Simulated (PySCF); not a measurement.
# C5H9BOS: a tour of settings

Which settings matter for C5H9BOS (`C#CB(OCC)SC`)?

The runs use PySCF 2.14.0, with density-fitted response routines of our own; the level of theory stands in each step. All values are computed, except where a source is named. Atoms count from 0, in the outputs and in this text.

## 1. The starting structure

17 atoms, charge 0, multiplicity 1; geometry from: GFN2-xTB.

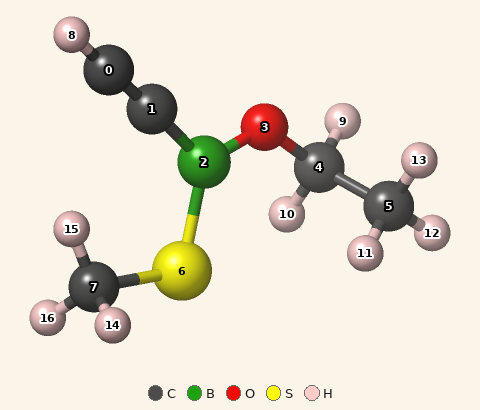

As it starts; carbon dark grey, boron green, oxygen red, sulfur yellow, hydrogen pink, atoms numbered; sticks join atoms by distance.

## 2. TDDFT and polarisability: PBE0/def2-SVPD

Job settings and geometry (Å):

```
{"job": {"kind": "uv", "xc": "PBE0", "basis": "def2-SVPD", "nstates": 3, "ntriplets": 2, "tda": false}, "charge": 0, "multiplicity": 1}
C     -2.206121     2.315085     0.473742
C     -1.321663     1.568157     0.145565
B     -0.254631     0.572181    -0.282059
O      1.013317     0.979217    -0.319403
C      2.122844     0.181183    -0.669325
C      2.611134    -0.637788     0.519191
S     -0.733538    -1.129170    -0.754479
C     -2.548001    -1.160945    -0.571744
H     -2.963206     2.985434     0.762974
H      2.903378     0.873163    -1.002653
H      1.854542    -0.488541    -1.495978
H      1.842010    -1.343713     0.822881
H      3.506591    -1.187212     0.243312
H      2.837948     0.018226     1.356262
H     -2.792447    -1.837010     0.242088
H     -2.911638    -0.161618    -0.359738
H     -2.967516    -1.534620    -1.500651
```

Method: TDDFT PBE0/def2-SVPD, vertical, gas phase, core orbitals frozen in the response.

Run with:

```sh
> OMP_NUM_THREADS=1 python probes_run.py task.json out
```

The driver reads the jobs from task.json and runs them one after another.

Standard output:

```text
coarse grid: 14808 points
cycle   1  E = -693.2412462418  dE =  8.565e-01  |g| = 6.130e-01  |ddm| = 1.004e+01
cycle   2  E = -693.1393417994  dE =  1.019e-01  |g| = 9.433e-01  |ddm| = 1.945e+00
cycle   3  E = -693.3179164692  dE = -1.786e-01  |g| = 1.679e-01  |ddm| = 1.179e+00
cycle   4  E = -693.3240160804  dE = -6.100e-03  |g| = 5.806e-02  |ddm| = 3.244e-01
cycle   5  E = -693.3246051827  dE = -5.891e-04  |g| = 3.418e-02  |ddm| = 1.203e-01
cycle   6  E = -693.3248962785  dE = -2.911e-04  |g| = 4.732e-03  |ddm| = 4.422e-02
cycle   7  E = -693.3249015388  dE = -5.260e-06  |g| = 1.287e-03  |ddm| = 1.290e-02
final grid: 138552 points
cycle   8  E = -693.4126527065  dE = -3.901e-05  |g| = 1.178e-02  |ddm| = 1.363e-01
cycle   9  E = -693.4126259924  dE =  2.671e-05  |g| = 1.636e-02  |ddm| = 3.536e-02
cycle  10  E = -693.4126841351  dE = -5.814e-05  |g| = 1.830e-03  |ddm| = 1.886e-02
cycle  11  E = -693.4126848911  dE = -7.560e-07  |g| = 2.779e-04  |ddm| = 2.605e-03
cycle  12  E = -693.4126849079  dE = -1.680e-08  |g| = 1.244e-04  |ddm| = 7.053e-04
cycle  13  E = -693.4126849107  dE = -2.843e-09  |g| = 6.969e-05  |ddm| = 3.609e-04
cycle  14  E = -693.4126849119  dE = -1.221e-09  |g| = 1.819e-05  |ddm| = 1.037e-04
cycle  15  E = -693.4126849120  dE = -8.595e-11  |g| = 3.729e-06  |ddm| = 2.802e-05
converged SCF energy = -693.4126849120

Static polarisability (au): isotropic 98.302, principal 72.867 101.150 120.890

Singlet excitations
state   eV       nm        f      main configurations
  1   5.3478    231.8   0.10129   H->L 0.93
  2   5.4822    226.2   0.00349   H-1->L 0.83, H-3->L 0.11
  3   6.0698    204.3   0.00161   H->L+1 0.83

Triplet excitations (Tamm-Dancoff, eV): 4.3932 4.8437
```

Wall time 2.4 min (1 thread, shared host).

The orbitals next to the gap, with their largest atomic shares:

| orbital | eV | atoms |
| --- | --- | --- |
| HOMO−3 | -8.50 | S6 22 %, C1 16 %, O3 16 % |
| HOMO−2 | -8.32 | C0 33 %, C1 33 %, O3 15 % |
| HOMO−1 | -8.15 | C0 31 %, C1 29 %, S6 23 % |
| HOMO | -7.10 | S6 63 %, C7 10 %, B2 9 % |
| LUMO | -0.85 | B2 23 %, C0 23 %, C1 22 % |
| LUMO+1 | 0.35 | S6 30 %, C0 20 %, C1 17 % |
| LUMO+2 | 0.59 | B2 29 %, S6 14 %, C5 9 % |

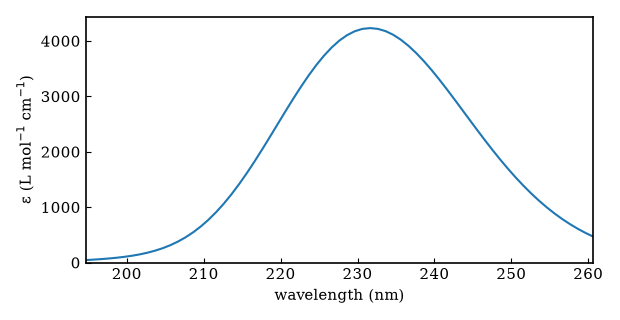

Absorption spectrum: each of the 3 states is a Gaussian band of 0.4 eV half-width at 1/e. Beyond the last state computed it falls off for lack of states.

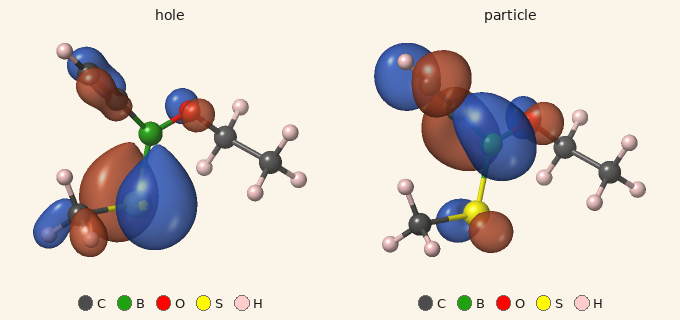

Leading natural transition orbitals of singlet state 1: the electron leaves the hole (left) for the particle orbital (right).

Further results of this job:

| property | computed |
| --- | --- |
| dipole moment (D) | 0.67 |
| polarisability (Å³) | 14.57 |
| HOMO–LUMO gap (eV) | 6.25 |
| −ε(HOMO) (eV) | 7.10 |

The fields below are evaluated on a grid from the run's orbitals.

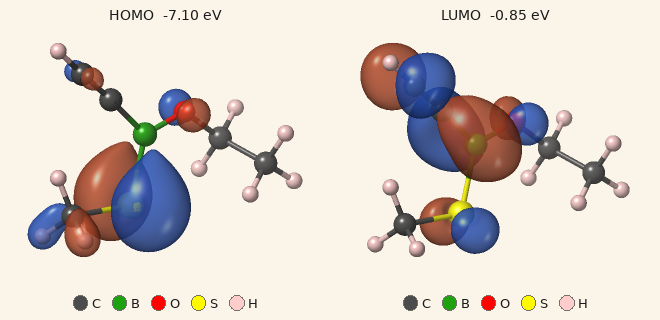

PBE0/def2-SVPD orbitals near the gap, drawn at the value that encloses 70 % of each; the two colours are the two signs.

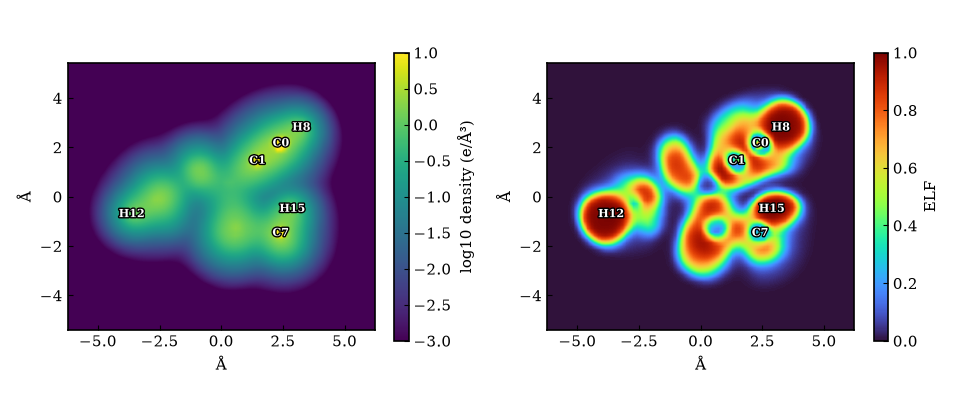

Density (left) and ELF (right) in a plane through or near 6 of the atoms.

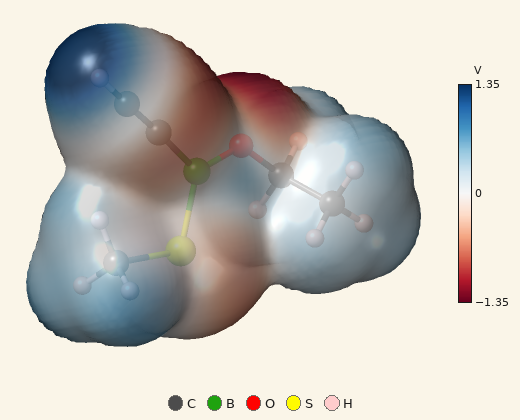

Electrostatic potential on the surface of density 0.002 e/bohr³; red is low, blue high. It runs from -1.17 V near O3 to 1.35 V near H8.

## 3. Ultraviolet spectrum: PBE0/pcSseg-1 in chloroform

Settings changed since step 2:

```diff
@@ -1,2 +1,2 @@
-{"job": {"kind": "uv", "xc": "PBE0", "basis": "def2-SVPD", "nstates": 3, "ntriplets": 2, "tda": false}, "charge": 0, "multiplicity": 1}
+{"job": {"kind": "uv", "xc": "PBE0", "basis": "pcSseg-1", "solvent": "chloroform", "nstates": 1, "ntriplets": 2, "tda": false}, "charge": 0, "multiplicity": 1}
 C     -2.206121     2.315085     0.473742
```

Method: TDDFT PBE0/pcSseg-1, vertical, IEF-PCM chloroform (non-equilibrium linear response), core orbitals frozen in the response.

Standard output:

```text
coarse grid: 14808 points
cycle   1  E = -693.5432130812  dE =  9.124e-01  |g| = 6.311e-01  |ddm| = 3.663e+00
cycle   2  E = -693.4677741367  dE =  7.544e-02  |g| = 9.052e-01  |ddm| = 1.141e+00
cycle   3  E = -693.6211307430  dE = -1.534e-01  |g| = 1.472e-01  |ddm| = 7.335e-01
cycle   4  E = -693.6255335585  dE = -4.403e-03  |g| = 3.828e-02  |ddm| = 1.303e-01
cycle   5  E = -693.6257611178  dE = -2.276e-04  |g| = 2.381e-02  |ddm| = 4.159e-02
cycle   6  E = -693.6258999409  dE = -1.388e-04  |g| = 5.285e-03  |ddm| = 1.834e-02
cycle   7  E = -693.6259061611  dE = -6.220e-06  |g| = 1.200e-03  |ddm| = 4.524e-03
final grid: 138552 points
cycle   8  E = -693.6873920765  dE = -3.564e-05  |g| = 1.265e-02  |ddm| = 3.327e-02
cycle   9  E = -693.6873649703  dE =  2.711e-05  |g| = 1.756e-02  |ddm| = 2.025e-02
cycle  10  E = -693.6874249367  dE = -5.997e-05  |g| = 1.973e-03  |ddm| = 1.208e-02
cycle  11  E = -693.6874257489  dE = -8.122e-07  |g| = 2.009e-04  |ddm| = 1.663e-03
cycle  12  E = -693.6874257562  dE = -7.332e-09  |g| = 1.080e-04  |ddm| = 2.685e-04
cycle  13  E = -693.6874257587  dE = -2.488e-09  |g| = 5.295e-05  |ddm| = 1.128e-04
cycle  14  E = -693.6874257594  dE = -6.630e-10  |g| = 1.338e-05  |ddm| = 4.250e-05
converged SCF energy = -693.6874257594

Static polarisability (au): isotropic 103.224, principal 69.656 106.631 133.385

Singlet excitations
state   eV       nm        f      main configurations
  1   5.3879    230.1   0.13085   H->L 0.94

Triplet excitations (Tamm-Dancoff, eV): 4.4826 4.8971
```

Run time: 71 s. Hardware: 1 thread, shared host.

Key values: HOMO -7.19 eV, LUMO -0.88 eV; lowest singlet 5.39 eV.

## 4. Nuclear shieldings: PBE0/pcSseg-1

Settings changed since step 3:

```diff
@@ -1,2 +1,2 @@
-{"job": {"kind": "uv", "xc": "PBE0", "basis": "pcSseg-1", "solvent": "chloroform", "nstates": 1, "ntriplets": 2, "tda": false}, "charge": 0, "multiplicity": 1}
+{"job": {"kind": "nmr", "xc": "PBE0", "basis": "pcSseg-1", "pop": true}, "charge": 0, "multiplicity": 1}
 C     -2.206121     2.315085     0.473742
```

Level: GIAO PBE0/pcSseg-1 NMR shielding, non-relativistic, gas phase.

Standard output:

```text
coarse grid: 14808 points
cycle   1  E = -693.5327185545  dE =  9.225e-01  |g| = 6.433e-01  |ddm| = 3.663e+00
cycle   2  E = -693.4347637979  dE =  9.795e-02  |g| = 9.650e-01  |ddm| = 1.248e+00
cycle   3  E = -693.6128196286  dE = -1.781e-01  |g| = 1.757e-01  |ddm| = 8.296e-01
cycle   4  E = -693.6192224268  dE = -6.403e-03  |g| = 5.727e-02  |ddm| = 1.601e-01
cycle   5  E = -693.6197532146  dE = -5.308e-04  |g| = 3.518e-02  |ddm| = 6.008e-02
cycle   6  E = -693.6200542733  dE = -3.011e-04  |g| = 4.966e-03  |ddm| = 2.567e-02
cycle   7  E = -693.6200596775  dE = -5.404e-06  |g| = 1.496e-03  |ddm| = 5.600e-03
final grid: 138552 points
cycle   8  E = -693.6815755160  dE = -3.456e-05  |g| = 1.281e-02  |ddm| = 3.302e-02
cycle   9  E = -693.6815447141  dE =  3.080e-05  |g| = 1.809e-02  |ddm| = 2.125e-02
cycle  10  E = -693.6816092743  dE = -6.456e-05  |g| = 1.998e-03  |ddm| = 1.306e-02
cycle  11  E = -693.6816101220  dE = -8.477e-07  |g| = 2.455e-04  |ddm| = 1.801e-03
cycle  12  E = -693.6816101345  dE = -1.250e-08  |g| = 1.135e-04  |ddm| = 3.450e-04
cycle  13  E = -693.6816101367  dE = -2.193e-09  |g| = 6.322e-05  |ddm| = 1.178e-04
cycle  14  E = -693.6816101377  dE = -9.791e-10  |g| = 1.670e-05  |ddm| = 5.473e-05
converged SCF energy = -693.6816101377

GIAO shielding tensors (ppm)
atom      isotropic    diamagn.    paramagn.     s11        s22        s33       span
  0 C       81.827     261.966    -180.139     15.118     16.376    213.987    198.869
  1 C       98.171     257.831    -159.659      0.269      2.519    291.725    291.455
  2 B       65.618     197.237    -131.619     31.860     74.423     90.571     58.711
  3 O      143.662     395.070    -251.408    -32.371    122.753    340.604    372.975
  4 C      120.941     243.891    -122.950     87.696    109.361    165.765     78.068
  5 C      168.718     248.815     -80.097    148.716    172.526    184.913     36.197
  6 S      533.812    1060.768    -526.956    351.555    611.595    638.286    286.731
  7 C      167.892     250.357     -82.465    151.145    161.643    190.889     39.744
  8 H       29.085      33.690      -4.605     24.503     25.171     37.580     13.077
  9 H       27.398      27.959      -0.561     22.368     26.996     32.830     10.463
 10 H       27.357      30.564      -3.208     23.629     27.781     30.660      7.031
 11 H       29.897      31.419      -1.522     24.455     31.316     33.921      9.466
 12 H       30.837      27.464       3.373     27.015     27.401     38.094     11.078
 13 H       30.361      29.323       1.038     26.818     28.187     36.078      9.260
 14 H       29.283      29.752      -0.468     23.651     26.904     37.295     13.644
 15 H       28.587      30.255      -1.668     22.534     28.478     34.748     12.214
 16 H       29.404      28.728       0.676     23.669     26.881     37.663     13.993
```

Wall time 1.7 min (1 thread, shared host).

Shifts follow as δ = σ(reference) − σ, with reference shieldings (ppm) from runs at the same level and on the same kind of geometry: 1H TMS 31.72, 13C TMS 186.9, 17O H2O 336.1, 11B BF3·OEt2 100.1, 33S CS2 504. The references are single molecules in the gas phase, so shifts against H2O, NH3, PH3, H3PO4 or CFCl3 are not on the usual liquid scales and can be off by tens of ppm. Atoms listed in one row are averaged.

| atoms | environment | σ (ppm) | δ (ppm) | δ scaled to CDCl3 |
| --- | --- | --- | --- | --- |
| C0 | terminal alkyne carbon | 81.8 | 105.1 | 100.7 |
| C1 | alkyne carbon | 98.2 | 88.8 | 84.7 |
| C4 | sp3 CH2 bonded to O | 120.9 | 66.0 | 62.5 |
| C7 | methyl carbon bonded to S | 167.9 | 19.0 | 12.3 |
| C5 | methyl carbon | 168.7 | 18.2 | 15.9 |
| H9, H10 | hydrogen on an sp3 CH2 bonded to O | 27.38 | 4.34 | 4.20 |
| H8 | hydrogen on a terminal alkyne carbon | 29.08 | 2.63 | 2.59 |
| H14, H15, H16 | hydrogen on a methyl carbon bonded to S | 29.09 | 2.63 | 2.58 |
| H11, H12, H13 | hydrogen on a methyl carbon | 30.36 | 1.35 | 1.38 |
| B2 | boron bonded to C, O, S | 65.6 | 34.5 | – |
| O3 | oxygen bonded to C, B | 143.7 | 192.4 | – |
| S6 | sulfur bonded to C, B | 534 | -30 | – |

The scaled column applies a straight-line fit of computed shieldings to shifts measured in CDCl3, with any fitted terms for Cl, Br or S neighbours (root-mean-square error 0.16 ppm for H, 1.9 ppm for C).

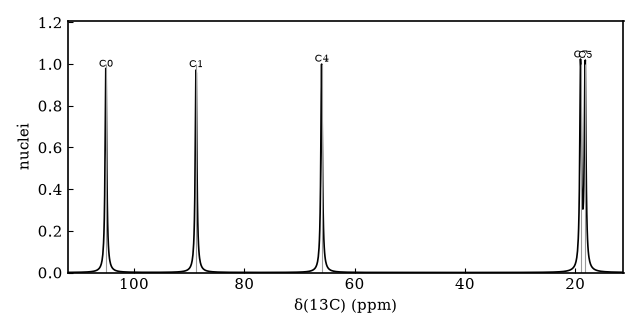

13C lines at the computed shifts, without couplings. Lines are broadened to a width of 0.35 ppm (Lorentzian).

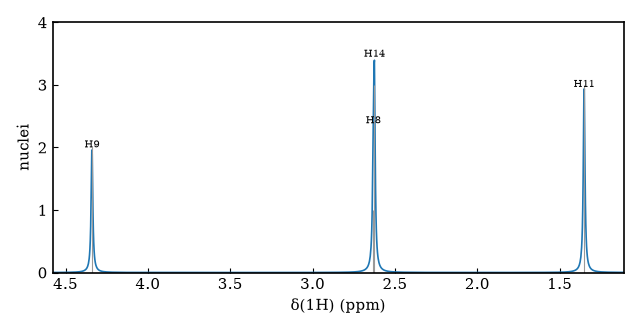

1H lines at the computed shifts, without couplings. Lines are broadened to a width of 0.01 ppm (Lorentzian).

The run also stored atomic charges by several schemes (e):

| atoms | Mulliken | IAO | Hirshfeld | ESP fit |
| --- | --- | --- | --- | --- |
| C0 | -0.25 | -0.19 | -0.08 | -0.32 |
| C1 | -0.05 | -0.14 | -0.12 | -0.15 |
| B2 | 0.54 | 0.19 | 0.16 | 0.48 |
| O3 | -0.46 | -0.35 | -0.16 | -0.46 |
| C4 | 0.01 | -0.05 | 0.02 | 0.37 |
| C5 | -0.31 | -0.43 | -0.12 | -0.25 |
| S6 | -0.26 | 0.03 | -0.03 | -0.27 |
| C7 | -0.37 | -0.49 | -0.11 | -0.16 |

IAO charges:

C0 -0.19; C1 -0.14; B2 0.19; O3 -0.35; C4 -0.05; C5 -0.43; S6 0.03; C7 -0.49; H8 0.20; H9 0.15; H10 0.13; H11 0.15; H12 0.15; H13 0.15; H14 0.16; H15 0.17; H16 0.17

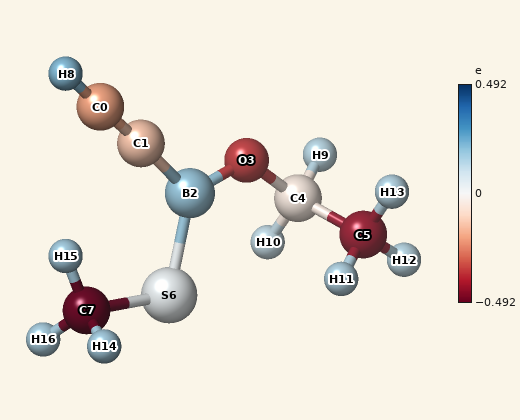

IAO charges, as colours on the atoms.

Mayer bond orders: C0–C1 2.53, C1–B2 0.98, B2–O3 1.26, O3–C4 0.86, C4–C5 1.07, B2–S6 1.06, S6–C7 1.00.

(Part 1 of 2 ends here.)
